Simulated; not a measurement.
**Single-point calculation, with input and output: LuPd**

- system: LuPd (2 atoms in the cell)
- method: DFT, r2SCAN, plane waves, PAW, Ueff = 2 eV on Pd d, no spin polarisation

The structure was built on a prototype by a generator; it need not be a known phase. Figures and captions count atoms from 1; the log counts them from 0 in places.

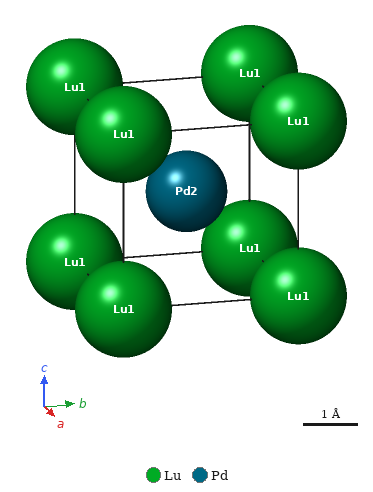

**Figure 1.** The input geometry (spheres-only view of the cell of the calculation, seen slightly off an axis; atoms are numbered from 1 in the order of the input). An atom can appear more than once, as a periodic image.

The input:
```yaml
crystal:
  lattice:
    - [3.4149971882, 0.0, 0.0]
    - [0.0, 3.4149971882, 0.0]
    - [0.0, 0.0, 3.4149971882]
  atoms:
    - { symbol: Lu, position: [0.0, 0.0, 0.0] }
    - { symbol: Pd, position: [0.5, 0.5, 0.5] }
basis:
  ecutwfc: 500
  ecutrho_ratio: 12
kpoints:
  mp_grid: { grid: [8, 8, 8] }
hamiltonian:
  xc: r2scan
  hubbard: { sites: [{ species: Pd, l: d, u_eff: 2.0 }], double_counting: amf }
scf:
  occupations: { method: gaussian, width: 0.05 }
output:
  forces: true
  stress: true
  write_density: true
  write_potential: true
  elf: true
  volumetric_format: npy
```

Launch command:
```bash
dft run input.yaml --threads 4 --pin off --max-ram 9216MiB --backend cpu --events-out ev --progress --plain --runs-dir out
```

What the program printed:
```
Lu: projections on atomic orbitals take those of the free atom [Kr 4d10] 4f14 5s2 5p6 5d1 6s2, of charge +0.00 (hamiltonian.pseudopotentials.projection_atoms); the dataset's partial waves leave at most 5.1e-5 of an orbital's norm unspanned inside its sphere
Pd: projections on atomic orbitals take those of the free atom [Ar 3d10] 4s2 4p6 4d10, of charge +0.00 (hamiltonian.pseudopotentials.projection_atoms); the dataset's partial waves leave at most 1.0e-5 of an orbital's norm unspanned inside its sphere
Engine: dft, aarch64-unknown-linux-gnu
Pseudopotentials: kind: paw
Pseudopotential: Lu, paw, valence charge 25, recommended cutoff 500 eV (meta_gga), Lu.paw
Pseudopotential: Pd, paw, valence charge 18, recommended cutoff 500 eV (meta_gga), Pd.paw
Functional definition: r2SCAN
  parameter k0 = 0.174
  parameter k1 = 0.065
  parameter a1 = 4.9479
  exchange = r2scan_x(k0 = k0, k1 = k1, a1 = a1)
  correlation = r2scan_c
Crystal: 2 atoms, lattice volume = 39.826 Å³
Basis set: ecut = 500 eV, 1021 PW (Γ), exchange–correlation on 180×180×180 points (64 copies of the dense FFT grid, shifted against one another)
Bands: 26, of which v1, the nominal top of the filled ones, is band 22 counted from 1 (21 counted from 0)
Symmetry: 48 space group operations
Space group: Pm-3m (ITA 221), of the structure as read, at distance tolerance 3.4e-5 Å
k-points: 35 of 512
Non-local potential: Lu, projectors of the file, l = 0: 3, l = 1: 2, l = 2: 2, l = 3: 3
Non-local potential: Pd, projectors of the file, l = 0: 2, l = 1: 2, l = 2: 2, l = 3: 1
PAW form: soft (Blöchl's): semilocal exchange-correlation on the pseudo side does not see the compensation charge
PAW frozen core: Lu, regenerated for the run's functional (the file was generated under x = pbe(κ = 0.804, μ = 0.2195149727645171), c = pbe(β = 0.06672455060314922))
PAW frozen core: Pd, regenerated for the run's functional (the file was generated under x = pbe(κ = 0.804, μ = 0.2195149727645171), c = pbe(β = 0.06672455060314922))
PAW one-centre angular grid: Lu, 974 points (default); XC on 160 Gauss nodes
PAW one-centre angular grid: Pd, 590 points (default); XC on 160 Gauss nodes
Initial density: superposition of atomic densities (chi_scale 0.1, normalization cell, long waves kept (reshape's long-wave potential 0.00 eV rms))
Initial wavefunctions: pseudopotential atomic-orbital guess
Functional: x = r2scan, c = r2scan; τ floored in thin density (d = 2e-4 eV/Å³)
SCF iter   1: F=—  HF=-21746.647114 eV  |F-HF|=—  |Δ(HF+E_count)|=         —  Δρ=4.79e-1  dr2=1.62e2  dr2_τ=5.87e0  ethr=3.10e-3  ⟨swp⟩=5.2  Hψ=4305  notcnv=0
preconditioner: auto → Resta (q_TF=auto, 2.763 Å⁻¹)  ε∞=7.0  [insulator: Δε(μ)=0.072 eV  Ē_g=13.754 eV  σ=0.050 eV  W_gap=0.62  n_scr=18 (ndim 8)  ℏωp=33.8 eV  f_vac=0.000  D(μ)=2.90/eV (n_scr^D=26)  ε∞_Penn≈7.0]
SCF iter   2: F=—  HF=-21737.894648 eV  |F-HF|=—  |Δ(HF+E_count)|=    8.75e0  Δρ=2.53e-1  dr2=2.89e1  dr2_τ=9.08e0  ethr=3.10e-3  ⟨swp⟩=5.0  Hψ=3407  notcnv=0  defer=19
preconditioner: auto → Kerker (q_TF=auto, 2.763 Å⁻¹)  [metal: Δε(μ)=0.018 eV  Ē_g=11.774 eV  σ=0.050 eV  W_gap=0.21  n_scr=18 (ndim 8)  ℏωp=33.8 eV  f_vac=0.000  D(μ)=3.86/eV (n_scr^D=56)]
SCF iter   3: F=—  HF=-21732.042289 eV  |F-HF|=—  |Δ(HF+E_count)|=    5.85e0  Δρ=9.61e-2  dr2=4.60e0  dr2_τ=3.16e-1  ethr=3.10e-3  ⟨swp⟩=4.3  Hψ=3111  notcnv=0  defer=16
SCF iter   4: F=—  HF=-21731.441984 eV  |F-HF|=—  |Δ(HF+E_count)|=   6.00e-1  Δρ=4.42e-2  dr2=1.11e0  dr2_τ=6.80e-2  ethr=3.10e-3  ⟨swp⟩=3.0  Hψ=2091  notcnv=0  defer=16
SCF iter   5: F=—  HF=-21731.324362 eV  |F-HF|=—  |Δ(HF+E_count)|=   1.18e-1  Δρ=1.03e-2  dr2=6.14e-2  dr2_τ=1.71e-3  ethr=2.59e-3  ⟨swp⟩=3.8  Hψ=2082  notcnv=0  defer=16
SCF iter   6: F=—  HF=-21731.347669 eV  |F-HF|=—  |Δ(HF+E_count)|=   2.33e-2  Δρ=8.29e-3  dr2=5.41e-2  dr2_τ=2.46e-3  ethr=1.43e-4  ⟨swp⟩=2.7  Hψ=1940  notcnv=0  defer=16
SCF iter   7: F=—  HF=-21731.340659 eV  |F-HF|=—  |Δ(HF+E_count)|=   7.01e-3  Δρ=4.43e-3  dr2=1.70e-2  dr2_τ=6.34e-4  ethr=1.26e-4  ⟨swp⟩=2.3  Hψ=1656  notcnv=0  defer=16
SCF iter   8: F=—  HF=-21731.337746 eV  |F-HF|=—  |Δ(HF+E_count)|=   2.91e-3  Δρ=2.25e-3  dr2=4.38e-3  dr2_τ=1.50e-4  ethr=3.96e-5  ⟨swp⟩=2.1  Hψ=1260  notcnv=0  defer=16
SCF iter   9: F=—  HF=-21731.337080 eV  |F-HF|=—  |Δ(HF+E_count)|=   6.66e-4  Δρ=9.11e-4  dr2=6.80e-4  dr2_τ=2.52e-5  ethr=1.02e-5  ⟨swp⟩=1.8  Hψ=1176  notcnv=0  defer=16
SCF iter  10: F=—  HF=-21731.336980 eV  |F-HF|=—  |Δ(HF+E_count)|=   9.99e-5  Δρ=1.27e-4  dr2=8.11e-6  dr2_τ=2.09e-7  ethr=1.58e-6  ⟨swp⟩=2.0  Hψ=1373  notcnv=0  defer=16
SCF iter  11: F=—  HF=-21731.336975 eV  |F-HF|=—  |Δ(HF+E_count)|=   4.82e-6  Δρ=2.50e-5  dr2=9.27e-8  dr2_τ=3.06e-8  ethr=2.33e-10  ⟨swp⟩=15.1  Hψ=11242  notcnv=0
SCF iter  12: F=—  HF=-21731.336975 eV  |F-HF|=—  |Δ(HF+E_count)|=   1.11e-7  Δρ=8.24e-6  dr2=2.57e-8  dr2_τ=1.15e-9  ethr=2.16e-10  ⟨swp⟩=8.0  Hψ=7244  notcnv=0
SCF iter  13: F=-21731.336975 eV  HF=-21731.336975 eV  |F-HF|=7.32e-9  |Δ(HF+E_count)|=   2.42e-8  Δρ=3.75e-6  dr2=7.10e-9  dr2_τ=3.46e-10  ethr=5.98e-11  ⟨swp⟩=9.7  Hψ=6835  notcnv=0
SCF 1 converged in 13 iterations: F = -21731.336975 eV  dr2 = 7.10e-9
  greatest PAW one-centre occupation: 1.003 electrons in one spin orbital (limit 2), on the Pd atom at site 1 (counted from 0), in its partial waves of l = 0
```

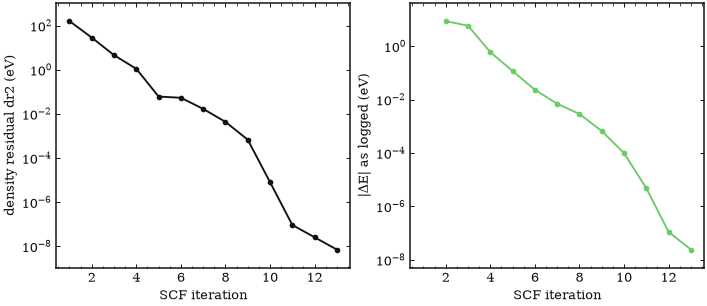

**Figure 2.** Convergence of the self-consistent field: density residual dr2 and size of the energy change against the SCF iteration. The residual falls at every step.

```
SCF converged after 13 iterations
Free energy (F): -21731.336975 eV
Harris-Foulkes:  -21731.336975 eV  (|F-HF|=7.32e-9)
Internal energy: -21731.335884 eV  (E = F + TS)
E sigma→0 (E₀):  -21731.336429 eV
Entropy (-TS):   -0.001091 eV (-0.546 meV/atom)
Fermi energy:    17.966993 eV
--- Per-component energies (eV) ---
  E_band       = -118.175434
  E_kinetic    = 936.342571
  E_local      = -8086.266639  (includes V_loc(G=0)·N_el)
  E_nonlocal   = 785.848673
  E_hartree    = 3362.707543
  E_xc         = -376.085174
  E_vxc        = -527.538322  (∫ρ·V_xc dr)
  E_hubbard    = -0.001792  (on-site DFT+U / exact-exchange correction)
  E_vhub       = -0.003583  (the Hubbard potential's part of the band-sum identity)
  E_paw        = -11155.674200  (= ΣΔE_a)
  E_vpaw       = 14.192003  (= ΣTr[D̂ρ^β])
  E_aug_tail   = 0.000000  (compensation charges beyond the density's cutoff)
  E_vtau       = 33.840915  (kinetic-family band-sum trace: ∫τ·v_τ [+ j·A + Jᵃ·Aᵃ] dr)
  E_ewald      = -7198.432303
  E_core_change = 0.225436  (= ΣΔE_core)
  E_smearing   = -0.001091  (= −TS)
  E_closure    = 0.000000  (closes the sum)
  Σ components = -21731.336975   (vs F -21731.336975, Δ=0.00e0)
DFT+U double counting: amf (around mean field; hamiltonian.hubbard.double_counting)
--- Forces (eV/Å), atoms counted from 1 ---
  atom   1  Lu    -0.00000000     0.00000000     0.00000000
  atom   2  Pd    -0.00000000    -0.00000000     0.00000000
  max |Σ_I F_I| component: 1.46e-29 eV/Å
--- Stress (GPa, compression-positive) ---
        0.396228      -0.000000       0.000000
       -0.000000       0.396228       0.000000
        0.000000       0.000000       0.396228
  P = ⅓ Tr σ = 0.3962 GPa (3.962 kbar)
--- Band table (eV; the first three rows and the last of 35) ---
  k-point 0: bands = ["-69.3905", "-40.1167", "-34.2680", "-34.2680", "-34.2680", "-10.0339", "-10.0339", "-10.0339", "10.5023", "12.7538", "12.7538", "12.7538", "12.7698", "12.7698", "12.7698", "12.7943", "13.1449", "13.1449", "14.8150", "14.8150", "14.8150", "19.8142", "19.8142", "24.0329", "24.0329", "24.0329"]
  k-point 1: bands = ["-69.3904", "-40.1152", "-34.2706", "-34.2677", "-34.2677", "-10.0817", "-10.0310", "-10.0310", "10.7992", "12.7011", "12.7519", "12.7519", "12.7574", "12.7700", "12.7700", "12.7822", "13.2889", "13.2998", "14.7909", "14.7909", "14.8607", "19.6438", "19.7904", "22.8573", "22.8573", "23.9413"]
  k-point 2: bands = ["-69.3901", "-40.1114", "-34.2769", "-34.2670", "-34.2670", "-10.1950", "-10.0238", "-10.0238", "11.6326", "12.6328", "12.7358", "12.7358", "12.7373", "12.7545", "12.7820", "12.7820", "13.5984", "13.6706", "14.7377", "14.7377", "14.9719", "19.2115", "19.2513", "21.5435", "21.5435", "23.7204"]
  k-point 34: bands = ["-69.3879", "-40.0811", "-34.2848", "-34.2848", "-34.2848", "-10.2743", "-10.2743", "-10.2743", "12.7271", "12.7549", "12.7549", "12.7549", "12.7970", "12.7970", "12.7970", "13.9654", "13.9654", "13.9654", "15.7443", "15.7443", "16.6629", "16.6629", "16.6629", "22.5758", "25.2374", "25.2374"]
Occupation matrices written to [file]
```

File rho_z.tsv:
```
# z_ang	rho[e/angstrom^3]
# format = dft-planar-average/11
# lattice	3.414997188	0.000000000	0.000000000
# lattice	0.000000000	3.414997188	0.000000000
# lattice	0.000000000	0.000000000	3.414997188
# sites	2
# site	71	0.000000000	0.000000000	0.000000000
# site	46	1.707498594	1.707498594	1.707498594
0.000000	2.443854e0
0.075889	2.372822e0
0.151778	2.174490e0
0.227666	1.887658e0
0.303555	1.561685e0
0.379444	1.242005e0
0.455333	9.606734e-1
0.531222	7.340407e-1
0.607111	5.657109e-1
0.682999	4.515826e-1
0.758888	3.844429e-1
0.834777	3.579787e-1
0.910666	3.694983e-1
0.986555	4.195242e-1
1.062444	5.085564e-1
1.138332	6.335358e-1
1.214221	7.858648e-1
1.290110	9.516705e-1
1.365999	1.114825e0
1.441888	1.260431e0
1.517777	1.377164e0
1.593665	1.457891e0
1.669554	1.498955e0
1.745443	1.498955e0
1.821332	1.457891e0
1.897221	1.377164e0
1.973109	1.260431e0
2.048998	1.114825e0
2.124887	9.516705e-1
2.200776	7.858648e-1
2.276665	6.335358e-1
2.352554	5.085564e-1
2.428442	4.195242e-1
2.504331	3.694983e-1
2.580220	3.579787e-1
2.656109	3.844429e-1
2.731998	4.515826e-1
2.807887	5.657109e-1
2.883775	7.340407e-1
2.959664	9.606734e-1
3.035553	1.242005e0
3.111442	1.561685e0
3.187331	1.887658e0
3.263220	2.174490e0
3.339108	2.372822e0
```

File v_z.tsv:
```
# z_ang	v_es[eV]	v_tot[eV]
# format = dft-planar-average/11
# xc	r2scan
# density_cutoff_ev	6000
# datasets	Lu=:simpson_from_first_knot:soft:shift=0	Pd=:simpson_from_first_knot:soft:shift=0
# lattice	3.414997188	0.000000000	0.000000000
# lattice	0.000000000	3.414997188	0.000000000
# lattice	0.000000000	0.000000000	3.414997188
# sites	2
# site	71	0.000000000	0.000000000	0.000000000
# site	46	1.707498594	1.707498594	1.707498594
0.000000	2.887837e0	-1.042121e1
0.075889	3.044609e0	-1.022472e1
0.151778	3.504977e0	-9.606005e0
0.227666	4.240228e0	-8.583453e0
0.303555	5.205091e0	-7.399944e0
0.379444	6.342083e0	-6.106960e0
0.455333	7.586049e0	-4.607570e0
0.531222	8.868476e0	-3.025613e0
0.607111	1.011906e1	-1.492662e0
0.682999	1.125770e1	-1.238147e-1
0.758888	1.217443e1	9.706841e-1
0.834777	1.276441e1	1.640826e0
0.910666	1.298328e1	1.805519e0
0.986555	1.285932e1	1.478321e0
1.062444	1.247257e1	7.617812e-1
1.138332	1.191811e1	-2.120573e-1
1.214221	1.127000e1	-1.244806e0
1.290110	1.057234e1	-2.267739e0
1.365999	9.862838e0	-3.234189e0
1.441888	9.188525e0	-4.056520e0
1.517777	8.606397e0	-4.832152e0
1.593665	8.175808e0	-5.379813e0
1.669554	7.946372e0	-5.645564e0
1.745443	7.946372e0	-5.645564e0
1.821332	8.175808e0	-5.379813e0
1.897221	8.606397e0	-4.832152e0
1.973109	9.188525e0	-4.056520e0
2.048998	9.862838e0	-3.234189e0
2.124887	1.057234e1	-2.267739e0
2.200776	1.127000e1	-1.244806e0
2.276665	1.191811e1	-2.120573e-1
2.352554	1.247257e1	7.617812e-1
2.428442	1.285932e1	1.478321e0
2.504331	1.298328e1	1.805519e0
2.580220	1.276441e1	1.640826e0
2.656109	1.217443e1	9.706841e-1
2.731998	1.125770e1	-1.238147e-1
2.807887	1.011906e1	-1.492662e0
2.883775	8.868476e0	-3.025613e0
2.959664	7.586049e0	-4.607570e0
3.035553	6.342083e0	-6.106960e0
3.111442	5.205091e0	-7.399944e0
3.187331	4.240228e0	-8.583453e0
3.263220	3.504977e0	-9.606005e0
3.339108	3.044609e0	-1.022472e1
```

Summary:

```json
{"quantity": "outcome", "value": "converged"}
{"quantity": "space group (tolerance 0.01 Å)", "value": "Pm-3m (221)"}
{"quantity": "electrons treated", "value": "43"}
{"quantity": "free energy", "value": "−21731.3370 eV"}
{"quantity": "Fermi energy", "value": "17.967 eV"}
{"quantity": "pressure", "value": "0.40 GPa"}
{"quantity": "largest force (length of the vector)", "value": "under 0.001 eV/Å"}
{"quantity": "hardware", "value": "4 threads of Arm Neoverse V1, 24 GiB of memory available, shared host"}
{"quantity": "wall time", "value": "6.1 s (CPU time 21 s)"}
{"quantity": "peak memory", "value": "0.82 GiB"}
```

Remarks:

Settings chosen away from the usual ones: hamiltonian.hubbard = {"sites": [{"species": "Pd", "l": "d", "u_eff": 2.0}], "double_counting": "amf"}, basis.ecutrho_ratio = 12, kpoints.mp_grid.grid = [8, 8, 8]. These settings are looser than, or depart from, a standard set-up, so the numbers are not reference values for this system.
